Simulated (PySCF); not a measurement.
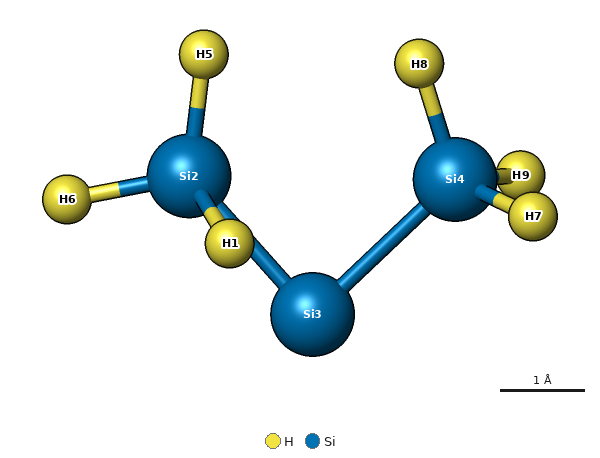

Figure 1. The structure (ball-and-stick view, seen on its broad side; atoms are numbered from 1 in the order of the input). Bond lengths as drawn: H–Si 1.49 to 1.64 Å and Si–Si 2.23 to 2.38 Å.

# Single-point calculation of Si₃H₆

System: Si₃H₆.
Method: RKS PBE-D4/def2-SVP, density fitting (PySCF 2.14.0).

The geometry is the reactant side of a reaction. The reaction was set up to form H1–Si3 and to break H1–Si2 (atoms counted from 1 in the order of the input); sticks are drawn by distance alone. The geometry comes from this level: PBE0-D4/def2-TZVP.

**The input**
```python
import json, numpy as np
from pyscf import gto, scf, dft, mp, cc
EV, BOHR = 27.211386245988, 0.529177210903
mol = gto.M(atom="""
H -0.630877 -1.365428 -0.704043
Si -1.121155 -0.969658 0.805532
Si -1.251158 0.290704 -1.027158
Si 0.927424 1.122304 -0.544297
H 0.027545 -1.200482 1.727424
H -2.160850 -1.994636 1.103763
H 1.761105 1.181031 -1.778591
H 1.720389 0.405367 0.496333
H 0.727184 2.526332 -0.080908
""", basis="def2-svp", charge=0, spin=0, max_memory=7225, verbose=0)
def mean_field(mol, dm=None):
    mf = dft.RKS(mol, xc="pbe").density_fit()
    mf.conv_tol = 1e-9; mf.grids.level = 4
    mf.kernel(dm0=dm)
    if not mf.converged: mf = mf.newton().run(mf.mo_coeff, mf.mo_occ)
    assert mf.converged
    return mf
def d4(mol):
    from pyscf.dispersion.dftd4 import DFTD4Dispersion
    real = gto.M(atom=[(mol.atom_pure_symbol(i), mol.atom_coord(i)) for i in range(9)], unit='B', charge=mol.charge, spin=None, basis='def2-svp', verbose=0)
    r = DFTD4Dispersion(real, xc="pbe", atm=True).get_dispersion(grad=True); return r["energy"], r["gradient"]
def energy_and_gradient(mol, dm=None):
    mf = mean_field(mol, dm); e, g = d4(mol)
    return mf, (mf.e_tot + e) * EV, (mf.nuc_grad_method().kernel()[:9] + g) * EV / BOHR
out = {}
mf = mean_field(mol); e = d4(mol)[0]
out.update(energy=(mf.e_tot + e) * EV, converged=True, dispersion=e * EV)
out['s2'] = mf.spin_square()[0]; out['nelec'] = mol.nelec
print(f"Total energy {out['energy']:.6f} eV, <S^2> {out['s2']:.4f}")
json.dump(out, open("out.json", "w"), default=float)
```

Hardware: 4 threads of Oxide Virtual Turin-like, 27 GiB of memory available, shared host.

Run as:
```bash
OMP_NUM_THREADS=4 python run.py
```

**The program's output**
```
Total energy -23708.678747 eV, <S^2> 0.0000
```

**Summary**

```json
{"quantity": "outcome", "value": "converged"}
{"quantity": "total energy", "value": "−23708.6787 eV"}
{"quantity": "dispersion energy", "value": "−0.2317 eV"}
{"quantity": "wall time", "value": "7.1 s (CPU time 22 s)"}
{"quantity": "peak memory", "value": "0.38 GiB"}
```
